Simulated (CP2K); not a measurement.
# Near-edge X-ray absorption of imidazole by TDDFT, part 3 of 3

Aim: the absorption lines of gas-phase imidazole (C K edge), atom by atom, and how they depend on functional, basis and the core-level correction.

CP2K 2026.2; core excitations of imidazole by linear-response TDDFT with core-valence separation.

So far. Step 5 (Another functional, C K edge): Against PBEh(45%) in aug-cc-pVDZ, the leading lines move by +3.95 eV (C1, to 286.53), +3.99 eV (C2, to 286.70) and +3.84 eV (C4, to 286.70); the strength of C1's goes from 0.0537 to 0.0627. The next line of C1 over the strength cut lies 2.96 eV higher, against 1.98.

### Step 7. Full TDDFT, C K edge

Level of this step: core excitations by linear-response TDDFT with core-valence separation, all-electron GAPW, PBEh(45%) (CP2K).

Changed: the Tamm–Dancoff approximation dropped. The orbitals of the earlier run with this functional and basis are copied in, so most of the SCF is skipped.

File run.inp:

```
&GLOBAL
  PROJECT mol
  RUN_TYPE ENERGY
  PRINT_LEVEL LOW
&END GLOBAL
&FORCE_EVAL
  &DFT
    BASIS_SET_FILE_NAME EMSL_BASIS_SETS
    POTENTIAL_FILE_NAME POTENTIAL
    AUTO_BASIS RI_XAS MEDIUM
    CHARGE 0
    &MGRID
      CUTOFF 300
      REL_CUTOFF 50
      NGRIDS 5
    &END MGRID
    &QS
      METHOD GAPW
    &END QS
    &POISSON
      PERIODIC NONE
      PSOLVER WAVELET
    &END POISSON
    &SCF
      SCF_GUESS RESTART
      EPS_SCF 1.0E-07
      MAX_SCF 60
    &END SCF
    &XC
      &XC_FUNCTIONAL
        &HYB_GGA_XC_PBEH
          _BETA 0.45
        &END HYB_GGA_XC_PBEH
      &END XC_FUNCTIONAL
      &HF
        FRACTION 0.45
        &MEMORY
          MAX_MEMORY 3600
        &END MEMORY
      &END HF
    &END XC
    &XAS_TDP
      &DONOR_STATES
        DEFINE_EXCITED BY_INDEX
        ATOM_LIST 1 2 4
        STATE_TYPES 1s 1s 1s
        N_SEARCH 5
        LOCALIZE
      &END DONOR_STATES
      TAMM_DANCOFF F
      N_EXCITED 30
      GRID C 150 200
      &KERNEL
        RI_REGION 3
        &XC_FUNCTIONAL
          &HYB_GGA_XC_PBEH
            _BETA 0.45
          &END HYB_GGA_XC_PBEH
        &END XC_FUNCTIONAL
        &EXACT_EXCHANGE
          FRACTION 0.45
        &END EXACT_EXCHANGE
      &END KERNEL
    &END XAS_TDP
    &LOCALIZE
    &END LOCALIZE
  &END DFT
  &SUBSYS
    &CELL
      ABC 13 13 13
      PERIODIC NONE
    &END CELL
    &TOPOLOGY
      &CENTER_COORDINATES
      &END CENTER_COORDINATES
    &END TOPOLOGY
    &COORD
      C    -0.813101   -0.936268    0.078256
      C    -0.899683    0.409895   -0.203552
      N     0.398629    0.878971   -0.123239
      C     1.199601   -0.188869    0.197837
      N     0.496066   -1.302797    0.329066
      H    -1.618321   -1.662454    0.118202
      H    -1.733653    1.058655   -0.441641
      H     0.696930    1.836003   -0.276532
      H     2.273532   -0.093137    0.321603
    &END COORD
    &KIND C
      BASIS_SET aug-cc-pVDZ
      POTENTIAL ALL
    &END KIND
    &KIND N
      BASIS_SET aug-cc-pVDZ
      POTENTIAL ALL
    &END KIND
    &KIND H
      BASIS_SET aug-cc-pVDZ
      POTENTIAL ALL
    &END KIND
  &END SUBSYS
&END FORCE_EVAL
```

On the command line:

```sh
> OMP_NUM_THREADS=2 cp2k.psmp -i run.inp -o run.out
```

Numbers of over 12 decimals in the logs are rounded to 6 here.

The program printed:

```text
 [... SCF ...]
 Total energy:                                              -226.003453
 [...]
  # Start of calculations for donor state of type 1s for atom   2 of kind C
    The following localized MO(s) have been associated with the donor state(s)
    based on the overlap with the components of a minimal STO basis:
                                             Spin   MO index     overlap(sum)
                                                1          4          0.99102
[...]
Mulliken population analysis retricted to the associated MO(s) yields:
                                                  Spin  MO index     charge
                                                     1         5      0.990
    Calculations done:
    First singlet XAS excitation energy (eV):                282.581753
  !===========================================================================!
  !     End of TDDFPT driven X-rays absorption spectroscopy calculations      !
  !===========================================================================!
 ENERGY| Total FORCE_EVAL ( QS ) energy [hartree]           -226.003453
```

Elapsed: 24 s, on 2 threads of Arm Neoverse V1, shared host; peak memory 1.5 GiB.

Against PBEh(45%) in aug-cc-pVDZ, the leading lines stay where they were.

### Step 8. A changed run, C K edge

In this try the input is made faulty on purpose, to show what that does.

File run.inp:

```
&GLOBAL
  PROJECT mol
  RUN_TYPE ENERGY
  PRINT_LEVEL LOW
&END GLOBAL
&FORCE_EVAL
  &DFT
    BASIS_SET_FILE_NAME EMSL_BASIS_SETS
    POTENTIAL_FILE_NAME POTENTIAL
    AUTO_BASIS RI_XAS MEDIUM
    CHARGE 0
    &MGRID
      CUTOFF 300
      REL_CUTOFF 50
      NGRIDS 5
    &END MGRID
    &QS
      METHOD GAPW
    &END QS
    &POISSON
      PERIODIC NONE
      PSOLVER WAVELET
    &END POISSON
    &SCF
      SCF_GUESS ATOMIC
      EPS_SCF 1.0E-07
      MAX_SCF 60
    &END SCF
    &XC
      &XC_FUNCTIONAL
        &HYB_GGA_XC_PBEH
          _BETA 0.45
        &END HYB_GGA_XC_PBEH
      &END XC_FUNCTIONAL
      &HF
        FRACTION 0.45
        &MEMORY
          MAX_MEMORY 3600
        &END MEMORY
      &END HF
    &END XC
    &XAS_TDP
      &DONOR_STATES
        DEFINE_EXCITED BY_INDEX
        ATOM_LIST 1 2 4
        STATE_TYPES 1s 1s 1s
        N_SEARCH 5
        LOCALIZE
      &END DONOR_STATES
      TAMM_DANCOFF T
      N_EXCITED 30
      GRID C 150 200
      &KERNEL
        RI_REGION 3
        &XC_FUNCTIONAL
          &HYB_GGA_XC_PBEH
            _BETA 0.45
          &END HYB_GGA_XC_PBEH
        &END XC_FUNCTIONAL
        &EXACT_EXCHANGE
          FRACTION 0.45
        &END EXACT_EXCHANGE
      &END KERNEL
    &END XAS_TDP
    &LOCALIZE
    &END LOCALIZE
  &END DFT
  &SUBSYS
    &CELL
      ABC 13 13 13
      PERIODIC NONE
    &END CELL
    &TOPOLOGY
      &CENTER_COORDINATES
      &END CENTER_COORDINATES
    &END TOPOLOGY
    &COORD
      C    -0.813101   -0.936268    0.078256
      C    -0.899683    0.409895   -0.203552
      N     0.398629    0.878971   -0.123239
      C     1.199601   -0.188869    0.197837
      N     0.496066   -1.302797    0.329066
      H    -1.618321   -1.662454    0.118202
      H    -1.733653    1.058655   -0.441641
      H     0.696930    1.836003   -0.276532
      H     2.273532   -0.093137    0.321603
    &END COORD
    &KIND C
      BASIS_SET 3-21G*
      POTENTIAL ALL
    &END KIND
    &KIND N
      BASIS_SET 3-21G*
      POTENTIAL ALL
    &END KIND
    &KIND H
      BASIS_SET 3-21G*
      POTENTIAL ALL
    &END KIND
  &END SUBSYS
&END FORCE_EVAL
```

The program printed:

```text
 [... SCF ...]
 Total energy:                                              -224.712852
 [...]
  # Start of calculations for donor state of type 1s for atom   2 of kind C
    The following localized MO(s) have been associated with the donor state(s)
    based on the overlap with the components of a minimal STO basis:
                                             Spin   MO index     overlap(sum)
                                                1          4          0.99397
[...]
Mulliken population analysis retricted to the associated MO(s) yields:
                                                  Spin  MO index     charge
                                                     1         5      0.994
    Calculations done:
    First singlet XAS excitation energy (eV):                281.373904
  !===========================================================================!
  !     End of TDDFPT driven X-rays absorption spectroscopy calculations      !
  !===========================================================================!
 ENERGY| Total FORCE_EVAL ( QS ) energy [hartree]           -224.712852
```

The job ended after 33 s (2 threads; peak memory 1.2 GiB; 49 s of CPU time).

The input has a fault: the basis is far too small. Against PBEh(45%) in aug-cc-pVDZ, the leading lines move by -1.21 eV (C1, to 281.37), -1.24 eV (C2, to 281.47) and -1.11 eV (C4, to 281.75); the strength of C1's goes from 0.0537 to 0.0501. The next line of C1 over the strength cut lies 2.24 eV higher, against 1.98.

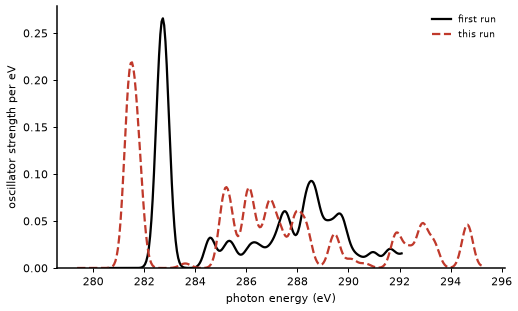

This run beside the first.

### Step 9. The C K edge level by level

```
           level  exact exchange (%)  C1 (eV)  C2 (eV)  C4 (eV)
       PBEh(45%)                  45   282.58   282.71   282.86
       PBEh(60%)                  60   286.53   286.70   286.70
PBEh(45%) + GW2X                  45   288.36   288.44   288.58
```

Leading lines.

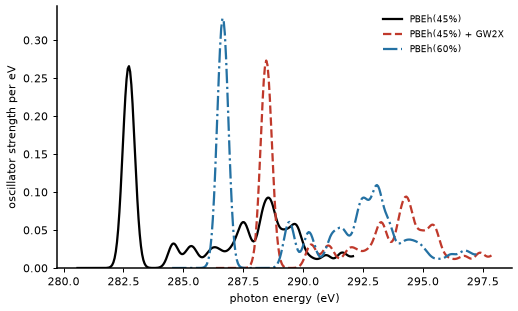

The spectrum at each level.

### Step 10. What came out

```
C 1s ionisation energy, PBEh(45%) + GW2X  : C1 292.08, C2 292.52 and C4 293.25 eV
C K edge, leading lines, PBEh(45%) + GW2X : C1 288.36 eV, C2 288.44 eV and C4 288.58 eV
```

**Reading.** At the C K edge the leading line of C1 moves from 282.6 eV (PBEh(45%)) to 286.5 eV (PBEh(60%)); with GW2X it lies at 288.4 eV (PBEh(45%)). At PBEh(45%) + GW2X the leading lines run from C1 (bonded to C, N and H) to C4 (bonded to 2 N and H) over 0.22 eV. Lines are vertical, at one geometry, with no vibrational structure. GW2X ionisation energies and lines can be off by 1 to 2 eV either way, and a good line position may hide errors that cancel. These values hold no scalar relativity, about 0.1 eV for C 1s. Rydberg lines, and the discretised continuum above threshold, depend on the basis and the box.

[Banner, clock and machine lines of the logs are left out without a mark of their own.]

[Logs are printed without paths, hosts, clocks, repeated set-up lines and the standing remarks that a program may print on its own settings, such as how far it seeks lower states.]

[Hosts, paths, dates, database ids (printed as entryN), source tags and the programs' standing remarks are cut or masked in the printed files.]
